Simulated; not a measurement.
Run report: CH12OSi4, molecular dynamics (part 1 of 5)

The run: molecular dynamics of CH12OSi4. Method and program: RKS r2SCAN-D4/STO-3G.

It belongs to a series of runs on one base structure; here: dynamics from the start. Figures and captions count atoms from 1; the log counts them from 0 in places.

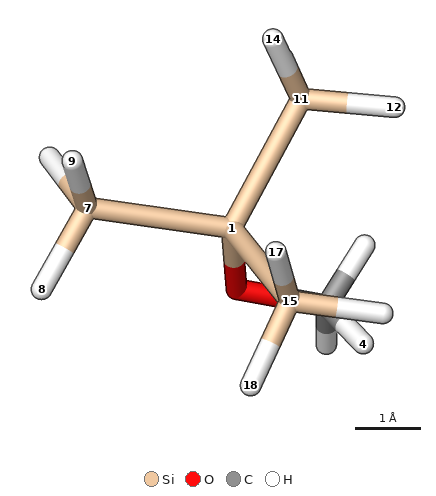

Fig. 1: The starting structure (stick view, seen at a tilt; atoms are numbered from 1 in the order of the input).

Input file
```yaml
crystal:
  periodic: [false, false, false]
  atoms:
    - { symbol: Si, position_ang: [0.021266, -0.088865, 0.018975] }
    - { symbol: O, position_ang: [0.248539, -0.316519, 1.73905] }
    - { symbol: C, position_ang: [-1.042677, -0.377959, 2.413566] }
    - { symbol: H, position_ang: [-1.681078, -1.227112, 2.077621] }
    - { symbol: H, position_ang: [-0.844488, -0.516788, 3.494371] }
    - { symbol: H, position_ang: [-1.647716, 0.551151, 2.300106] }
    - { symbol: Si, position_ang: [2.135088, 0.046938, -0.774301] }
    - { symbol: H, position_ang: [2.902651, -1.134588, -0.448032] }
    - { symbol: H, position_ang: [2.116813, 0.17343, -2.215249] }
    - { symbol: H, position_ang: [2.832948, 1.196821, -0.242865] }
    - { symbol: Si, position_ang: [-1.128227, 1.824737, -0.415252] }
    - { symbol: H, position_ang: [-2.55299, 1.667972, -0.217244] }
    - { symbol: H, position_ang: [-0.687459, 2.923807, 0.415795] }
    - { symbol: H, position_ang: [-0.928308, 2.214504, -1.794338] }
    - { symbol: Si, position_ang: [-1.074152, -1.845781, -0.920729] }
    - { symbol: H, position_ang: [-2.445024, -1.948452, -0.468072] }
    - { symbol: H, position_ang: [-1.108933, -1.680092, -2.358374] }
    - { symbol: H, position_ang: [-0.421755, -3.107104, -0.641928] }
basis:
  gaussian: { orbitals: STO-3G }
hamiltonian:
  xc: r2scan
  dispersion: d4
md:
  timestep: 1.0
  n_steps: 245
  ensemble: nvt_nose_hoover
  temperature: 700.0
  initial_velocities: maxwell_boltzmann
  seed: 369085
  nose_hoover: { tau: 20.0, chain_length: 5 }
```

Machine: 1 thread of Arm Neoverse V1, 24 GiB of memory available, shared host.

Launch command:
```bash
dft run input.yaml --threads 1 --pin off --max-ram 2048MiB --backend cpu --events-out ev --progress --plain --runs-dir out
```

Log
```
Engine: dft, aarch64-unknown-linux-gnu
Functional definition: r2SCAN
  parameter k0 = 0.174
  parameter k1 = 0.065
  parameter a1 = 4.9479
  exchange = r2scan_x(k0 = k0, k1 = k1, a1 = a1)
  correlation = r2scan_c
780 factors; integrals over basis functions are off by at most 1.4e-5 eV
mean field evaluation 1: about -34378.3280 eV, gradient 3.0e1 eV
mean field evaluation 2: about -34374.4218 eV, gradient 4.8e1 eV
mean field evaluation 4: about -34381.2923 eV, gradient 1.6e0 eV
mean field evaluation 8: about -34381.1989 eV, gradient 5.6e-2 eV
mean field -34381.19890079 eV, -1263.4857551905 hartree, gradient 5.0e-5 eV, S^2 0.000000; 0 other end points of the search recorded, 0 dependent functions left out
the calculation of the forces begins
reference -34381.19891030 eV, -1263.4857555400 hartree; 41, 41 occupied and 17, 17 virtual orbitals, 780 factors
md step     0: t =     0.00 fs  T =   700.0 K  F+E_penalty+E_count = -34381.34044562 eV  E_kin = 1.447712 eV  conserved = -34379.89273363 eV  (22 SCF iters)
these checks for a lower state are left out or cut short: starts, cluster_reference, orbital_swaps, neighbouring_geometries, increment
780 factors; integrals over basis functions are off by at most 1.3e-5 eV
mean field evaluation 16: about -34381.1163 eV, gradient 1.3e-2 eV
mean field -34381.01513171 eV, -1263.4790018014 hartree, gradient 1.0e-5 eV, S^2 0.000000; 0 other end points of the search recorded, 0 dependent functions left out
the calculation of the forces begins
reference -34381.01514122 eV, -1263.4790021508 hartree; 41, 41 occupied and 17, 17 virtual orbitals, 780 factors
md step     1: t =     1.00 fs  T =   618.0 K  F+E_penalty+E_count = -34381.15661702 eV  E_kin = 1.278045 eV  conserved = -34379.87866567 eV  (27 SCF iters, 3 dispersion substeps)
[... from here on the SCF iterations and repeated set-up lines of each step are left out, up to the last step ...]
md step     2: t =     2.00 fs  T =   456.5 K  F+E_penalty+E_count = -34380.79875320 eV  E_kin = 0.944136 eV  conserved = -34379.85547440 eV  (26 SCF iters, 3 dispersion substeps)
md step     3: t =     3.00 fs  T =   364.9 K  F+E_penalty+E_count = -34380.60290194 eV  E_kin = 0.754616 eV  conserved = -34379.85114644 eV  (26 SCF iters, 3 dispersion substeps)
md step     4: t =     4.00 fs  T =   378.1 K  F+E_penalty+E_count = -34380.64033243 eV  E_kin = 0.781924 eV  conserved = -34379.86492057 eV  (26 SCF iters, 3 dispersion substeps)
md step     5: t =     5.00 fs  T =   410.0 K  F+E_penalty+E_count = -34380.71236357 eV  E_kin = 0.847986 eV  conserved = -34379.87668159 eV  (26 SCF iters, 3 dispersion substeps)
md step     6: t =     6.00 fs  T =   377.6 K  F+E_penalty+E_count = -34380.63718817 eV  E_kin = 0.781032 eV  conserved = -34379.87602440 eV  (26 SCF iters, 3 dispersion substeps)
md step     7: t =     7.00 fs  T =   286.4 K  F+E_penalty+E_count = -34380.42749310 eV  E_kin = 0.592374 eV  conserved = -34379.86303034 eV  (26 SCF iters, 3 dispersion substeps)
md step     8: t =     8.00 fs  T =   220.1 K  F+E_penalty+E_count = -34380.27460448 eV  E_kin = 0.455278 eV  conserved = -34379.85500163 eV  (27 SCF iters, 3 dispersion substeps)
md step     9: t =     9.00 fs  T =   232.8 K  F+E_penalty+E_count = -34380.29838957 eV  E_kin = 0.481568 eV  conserved = -34379.86118308 eV  (26 SCF iters, 3 dispersion substeps)
md step    10: t =    10.00 fs  T =   293.1 K  F+E_penalty+E_count = -34380.41763997 eV  E_kin = 0.606236 eV  conserved = -34379.86782041 eV  (26 SCF iters, 3 dispersion substeps)
md step    11: t =    11.00 fs  T =   354.9 K  F+E_penalty+E_count = -34380.52822859 eV  E_kin = 0.733980 eV  conserved = -34379.86760196 eV  (26 SCF iters, 3 dispersion substeps)
md step    12: t =    12.00 fs  T =   411.8 K  F+E_penalty+E_count = -34380.62183893 eV  E_kin = 0.851709 eV  conserved = -34379.86556640 eV  (27 SCF iters, 3 dispersion substeps)
md step    13: t =    13.00 fs  T =   464.9 K  F+E_penalty+E_count = -34380.70945416 eV  E_kin = 0.961533 eV  conserved = -34379.87042238 eV  (26 SCF iters, 3 dispersion substeps)
md step    14: t =    14.00 fs  T =   482.5 K  F+E_penalty+E_count = -34380.71612042 eV  E_kin = 0.997973 eV  conserved = -34379.87126099 eV  (25 SCF iters, 3 dispersion substeps)
md step    15: t =    15.00 fs  T =   451.9 K  F+E_penalty+E_count = -34380.61465363 eV  E_kin = 0.934544 eV  conserved = -34379.86434911 eV  (25 SCF iters, 3 dispersion substeps)
md step    16: t =    16.00 fs  T =   411.4 K  F+E_penalty+E_count = -34380.49392435 eV  E_kin = 0.850882 eV  conserved = -34379.85673327 eV  (25 SCF iters, 3 dispersion substeps)
md step    17: t =    17.00 fs  T =   418.2 K  F+E_penalty+E_count = -34380.47451774 eV  E_kin = 0.864891 eV  conserved = -34379.85211985 eV  (24 SCF iters, 3 dispersion substeps)
md step    18: t =    18.00 fs  T =   495.8 K  F+E_penalty+E_count = -34380.61451882 eV  E_kin = 1.025393 eV  conserved = -34379.86337793 eV  (25 SCF iters, 3 dispersion substeps)
md step    19: t =    19.00 fs  T =   565.6 K  F+E_penalty+E_count = -34380.74007878 eV  E_kin = 1.169741 eV  conserved = -34379.88051229 eV  (25 SCF iters, 3 dispersion substeps)
md step    20: t =    20.00 fs  T =   515.6 K  F+E_penalty+E_count = -34380.59729707 eV  E_kin = 1.066398 eV  conserved = -34379.87593201 eV  (25 SCF iters, 3 dispersion substeps)
md step    21: t =    21.00 fs  T =   371.0 K  F+E_penalty+E_count = -34380.24509417 eV  E_kin = 0.767314 eV  conserved = -34379.85002568 eV  (25 SCF iters, 3 dispersion substeps)
md step    22: t =    22.00 fs  T =   295.7 K  F+E_penalty+E_count = -34380.05465052 eV  E_kin = 0.611467 eV  conserved = -34379.83524055 eV  (25 SCF iters, 3 dispersion substeps)
md step    23: t =    23.00 fs  T =   386.4 K  F+E_penalty+E_count = -34380.23903125 eV  E_kin = 0.799162 eV  conserved = -34379.85164868 eV  (25 SCF iters, 3 dispersion substeps)
md step    24: t =    24.00 fs  T =   548.2 K  F+E_penalty+E_count = -34380.56900098 eV  E_kin = 1.133698 eV  conserved = -34379.87272434 eV  (25 SCF iters, 3 dispersion substeps)
md step    25: t =    25.00 fs  T =   629.7 K  F+E_penalty+E_count = -34380.71329426 eV  E_kin = 1.302333 eV  conserved = -34379.87793319 eV  (26 SCF iters, 3 dispersion substeps)
md step    26: t =    26.00 fs  T =   581.1 K  F+E_penalty+E_count = -34380.57263409 eV  E_kin = 1.201775 eV  conserved = -34379.86505578 eV  (25 SCF iters, 3 dispersion substeps)
md step    27: t =    27.00 fs  T =   491.2 K  F+E_penalty+E_count = -34380.34195568 eV  E_kin = 1.015983 eV  conserved = -34379.84208314 eV  (26 SCF iters, 3 dispersion substeps)
md step    28: t =    28.00 fs  T =   504.5 K  F+E_penalty+E_count = -34380.34874632 eV  E_kin = 1.043320 eV  conserved = -34379.84062042 eV  (26 SCF iters, 3 dispersion substeps)
md step    29: t =    29.00 fs  T =   628.2 K  F+E_penalty+E_count = -34380.60872603 eV  E_kin = 1.299221 eV  conserved = -34379.86517762 eV  (26 SCF iters, 3 dispersion substeps)
md step    30: t =    30.00 fs  T =   713.2 K  F+E_penalty+E_count = -34380.77488031 eV  E_kin = 1.475010 eV  conserved = -34379.87779795 eV  (25 SCF iters, 3 dispersion substeps)
md step    31: t =    31.00 fs  T =   669.0 K  F+E_penalty+E_count = -34380.65143401 eV  E_kin = 1.383540 eV  conserved = -34379.86649364 eV  (26 SCF iters, 3 dispersion substeps)
md step    32: t =    32.00 fs  T =   552.3 K  F+E_penalty+E_count = -34380.38207710 eV  E_kin = 1.142181 eV  conserved = -34379.85544936 eV  (26 SCF iters, 3 dispersion substeps)
md step    33: t =    33.00 fs  T =   439.6 K  F+E_penalty+E_count = -34380.13381247 eV  E_kin = 0.909107 eV  conserved = -34379.85393957 eV  (27 SCF iters, 3 dispersion substeps)
md step    34: t =    34.00 fs  T =   358.4 K  F+E_penalty+E_count = -34379.95009148 eV  E_kin = 0.741134 eV  conserved = -34379.84987530 eV  (26 SCF iters, 3 dispersion substeps)
md step    35: t =    35.00 fs  T =   329.6 K  F+E_penalty+E_count = -34379.87983749 eV  E_kin = 0.681728 eV  conserved = -34379.85015122 eV  (26 SCF iters, 3 dispersion substeps)
md step    36: t =    36.00 fs  T =   351.6 K  F+E_penalty+E_count = -34379.91737188 eV  E_kin = 0.727243 eV  conserved = -34379.85440643 eV  (25 SCF iters, 3 dispersion substeps)
md step    37: t =    37.00 fs  T =   406.3 K  F+E_penalty+E_count = -34380.01437164 eV  E_kin = 0.840361 eV  conserved = -34379.85315303 eV  (27 SCF iters, 3 dispersion substeps)
md step    38: t =    38.00 fs  T =   480.9 K  F+E_penalty+E_count = -34380.16027114 eV  E_kin = 0.994672 eV  conserved = -34379.86326442 eV  (27 SCF iters, 3 dispersion substeps)
md step    39: t =    39.00 fs  T =   509.6 K  F+E_penalty+E_count = -34380.20412042 eV  E_kin = 1.053867 eV  conserved = -34379.86938174 eV  (26 SCF iters, 3 dispersion substeps)
md step    40: t =    40.00 fs  T =   461.2 K  F+E_penalty+E_count = -34380.06324485 eV  E_kin = 0.953873 eV  conserved = -34379.85014679 eV  (26 SCF iters, 3 dispersion substeps)
md step    41: t =    41.00 fs  T =   448.8 K  F+E_penalty+E_count = -34379.99936523 eV  E_kin = 0.928149 eV  conserved = -34379.83308591 eV  (26 SCF iters, 3 dispersion substeps)
md step    42: t =    42.00 fs  T =   572.9 K  F+E_penalty+E_count = -34380.24521244 eV  E_kin = 1.184768 eV  conserved = -34379.84686682 eV  (26 SCF iters, 3 dispersion substeps)
md step    43: t =    43.00 fs  T =   753.4 K  F+E_penalty+E_count = -34380.60910723 eV  E_kin = 1.558147 eV  conserved = -34379.86917513 eV  (27 SCF iters, 3 dispersion substeps)
md step    44: t =    44.00 fs  T =   835.0 K  F+E_penalty+E_count = -34380.74776392 eV  E_kin = 1.726988 eV  conserved = -34379.87516541 eV  (25 SCF iters, 3 dispersion substeps)
md step    45: t =    45.00 fs  T =   757.1 K  F+E_penalty+E_count = -34380.54278919 eV  E_kin = 1.565741 eV  conserved = -34379.86503980 eV  (25 SCF iters, 3 dispersion substeps)
md step    46: t =    46.00 fs  T =   591.4 K  F+E_penalty+E_count = -34380.15000812 eV  E_kin = 1.223040 eV  conserved = -34379.84186841 eV  (25 SCF iters, 3 dispersion substeps)
md step    47: t =    47.00 fs  T =   503.7 K  F+E_penalty+E_count = -34379.92915315 eV  E_kin = 1.041823 eV  conserved = -34379.82398501 eV  (25 SCF iters, 3 dispersion substeps)
md step    48: t =    48.00 fs  T =   600.8 K  F+E_penalty+E_count = -34380.12700327 eV  E_kin = 1.242524 eV  conserved = -34379.84359867 eV  (24 SCF iters, 3 dispersion substeps)
md step    49: t =    49.00 fs  T =   762.7 K  F+E_penalty+E_count = -34380.46475186 eV  E_kin = 1.577452 eV  conserved = -34379.87391337 eV  (25 SCF iters, 3 dispersion substeps)
md step    50: t =    50.00 fs  T =   796.2 K  F+E_penalty+E_count = -34380.50200920 eV  E_kin = 1.646634 eV  conserved = -34379.87166647 eV  (25 SCF iters, 3 dispersion substeps)
md step    51: t =    51.00 fs  T =   691.7 K  F+E_penalty+E_count = -34380.23891740 eV  E_kin = 1.430549 eV  conserved = -34379.85103603 eV  (25 SCF iters, 3 dispersion substeps)
md step    52: t =    52.00 fs  T =   572.6 K  F+E_penalty+E_count = -34379.95981408 eV  E_kin = 1.184263 eV  conserved = -34379.83980632 eV  (25 SCF iters, 3 dispersion substeps)
md step    53: t =    53.00 fs  T =   527.0 K  F+E_penalty+E_count = -34379.84360658 eV  E_kin = 1.090001 eV  conserved = -34379.83680977 eV  (25 SCF iters, 3 dispersion substeps)
md step    54: t =    54.00 fs  T =   570.7 K  F+E_penalty+E_count = -34379.92162945 eV  E_kin = 1.180273 eV  conserved = -34379.84400611 eV  (25 SCF iters, 3 dispersion substeps)
md step    55: t =    55.00 fs  T =   649.1 K  F+E_penalty+E_count = -34380.07388384 eV  E_kin = 1.342456 eV  conserved = -34379.85591147 eV  (25 SCF iters, 3 dispersion substeps)
md step    56: t =    56.00 fs  T =   684.2 K  F+E_penalty+E_count = -34380.12440029 eV  E_kin = 1.414959 eV  conserved = -34379.85736710 eV  (23 SCF iters, 3 dispersion substeps)
md step    57: t =    57.00 fs  T =   664.5 K  F+E_penalty+E_count = -34380.05161226 eV  E_kin = 1.374289 eV  conserved = -34379.84822633 eV  (25 SCF iters, 3 dispersion substeps)
md step    58: t =    58.00 fs  T =   635.9 K  F+E_penalty+E_count = -34379.97275322 eV  E_kin = 1.315241 eV  conserved = -34379.85001040 eV  (25 SCF iters, 3 dispersion substeps)
md step    59: t =    59.00 fs  T =   600.8 K  F+E_penalty+E_count = -34379.88108710 eV  E_kin = 1.242578 eV  conserved = -34379.85128408 eV  (25 SCF iters, 3 dispersion substeps)
md step    60: t =    60.00 fs  T =   569.7 K  F+E_penalty+E_count = -34379.78338155 eV  E_kin = 1.178197 eV  conserved = -34379.83720030 eV  (26 SCF iters, 3 dispersion substeps)
md step    61: t =    61.00 fs  T =   619.1 K  F+E_penalty+E_count = -34379.86628603 eV  E_kin = 1.280375 eV  conserved = -34379.83769786 eV  (26 SCF iters, 3 dispersion substeps)
md step    62: t =    62.00 fs  T =   741.3 K  F+E_penalty+E_count = -34380.11486340 eV  E_kin = 1.533097 eV  conserved = -34379.85593496 eV  (26 SCF iters, 3 dispersion substeps)
md step    63: t =    63.00 fs  T =   815.0 K  F+E_penalty+E_count = -34380.25317548 eV  E_kin = 1.685507 eV  conserved = -34379.86598926 eV  (26 SCF iters, 3 dispersion substeps)
md step    64: t =    64.00 fs  T =   755.2 K  F+E_penalty+E_count = -34380.10045218 eV  E_kin = 1.561788 eV  conserved = -34379.85928465 eV  (26 SCF iters, 3 dispersion substeps)
md step    65: t =    65.00 fs  T =   601.3 K  F+E_penalty+E_count = -34379.74202945 eV  E_kin = 1.243543 eV  conserved = -34379.83717032 eV  (27 SCF iters, 3 dispersion substeps)
md step    66: t =    66.00 fs  T =   501.0 K  F+E_penalty+E_count = -34379.50082861 eV  E_kin = 1.036045 eV  conserved = -34379.81827208 eV  (26 SCF iters, 3 dispersion substeps)
md step    67: t =    67.00 fs  T =   579.3 K  F+E_penalty+E_count = -34379.65406482 eV  E_kin = 1.198099 eV  conserved = -34379.82479784 eV  (26 SCF iters, 3 dispersion substeps)
md step    68: t =    68.00 fs  T =   786.9 K  F+E_penalty+E_count = -34380.09646255 eV  E_kin = 1.627347 eV  conserved = -34379.85759472 eV  (26 SCF iters, 3 dispersion substeps)
md step    69: t =    69.00 fs  T =   912.5 K  F+E_penalty+E_count = -34380.35321177 eV  E_kin = 1.887218 eV  conserved = -34379.87701690 eV  (26 SCF iters, 3 dispersion substeps)
md step    70: t =    70.00 fs  T =   835.8 K  F+E_penalty+E_count = -34380.15329697 eV  E_kin = 1.728481 eV  conserved = -34379.85587819 eV  (26 SCF iters, 3 dispersion substeps)
md step    71: t =    71.00 fs  T =   682.9 K  F+E_penalty+E_count = -34379.79676051 eV  E_kin = 1.412348 eV  conserved = -34379.83086219 eV  (26 SCF iters, 3 dispersion substeps)
md step    72: t =    72.00 fs  T =   630.9 K  F+E_penalty+E_count = -34379.67005979 eV  E_kin = 1.304820 eV  conserved = -34379.82454921 eV  (26 SCF iters, 3 dispersion substeps)
md step    73: t =    73.00 fs  T =   724.5 K  F+E_penalty+E_count = -34379.86443231 eV  E_kin = 1.498437 eV  conserved = -34379.83861771 eV  (26 SCF iters, 3 dispersion substeps)
md step    74: t =    74.00 fs  T =   861.3 K  F+E_penalty+E_count = -34380.15256479 eV  E_kin = 1.781334 eV  conserved = -34379.85854684 eV  (23 SCF iters, 3 dispersion substeps)
md step    75: t =    75.00 fs  T =   903.7 K  F+E_penalty+E_count = -34380.22621093 eV  E_kin = 1.868993 eV  conserved = -34379.85848276 eV  (26 SCF iters, 3 dispersion substeps)
md step    76: t =    76.00 fs  T =   837.5 K  F+E_penalty+E_count = -34380.06290054 eV  E_kin = 1.732093 eV  conserved = -34379.84305776 eV  (26 SCF iters, 3 dispersion substeps)
md step    77: t =    77.00 fs  T =   756.6 K  F+E_penalty+E_count = -34379.87777629 eV  E_kin = 1.564743 eV  conserved = -34379.83348474 eV  (26 SCF iters, 3 dispersion substeps)
md step    78: t =    78.00 fs  T =   726.0 K  F+E_penalty+E_count = -34379.81227658 eV  E_kin = 1.501552 eV  conserved = -34379.83791543 eV  (26 SCF iters, 3 dispersion substeps)
md step    79: t =    79.00 fs  T =   729.6 K  F+E_penalty+E_count = -34379.81640414 eV  E_kin = 1.508894 eV  conserved = -34379.84083601 eV  (25 SCF iters, 3 dispersion substeps)
md step    80: t =    80.00 fs  T =   755.0 K  F+E_penalty+E_count = -34379.85955325 eV  E_kin = 1.561544 eV  conserved = -34379.83710368 eV  (25 SCF iters, 3 dispersion substeps)
md step    81: t =    81.00 fs  T =   810.5 K  F+E_penalty+E_count = -34379.97967598 eV  E_kin = 1.676240 eV  conserved = -34379.84781240 eV  (25 SCF iters, 3 dispersion substeps)
md step    82: t =    82.00 fs  T =   836.8 K  F+E_penalty+E_count = -34380.03731998 eV  E_kin = 1.730541 eV  conserved = -34379.85532817 eV  (25 SCF iters, 3 dispersion substeps)
```

Time and hardware: the r2SCAN-D4/STO-3G dynamics run behind this (18 atoms in its input) took 40 min (wall time) on one thread of Arm Neoverse V1. The machine was shared with other jobs. The program was a development build.
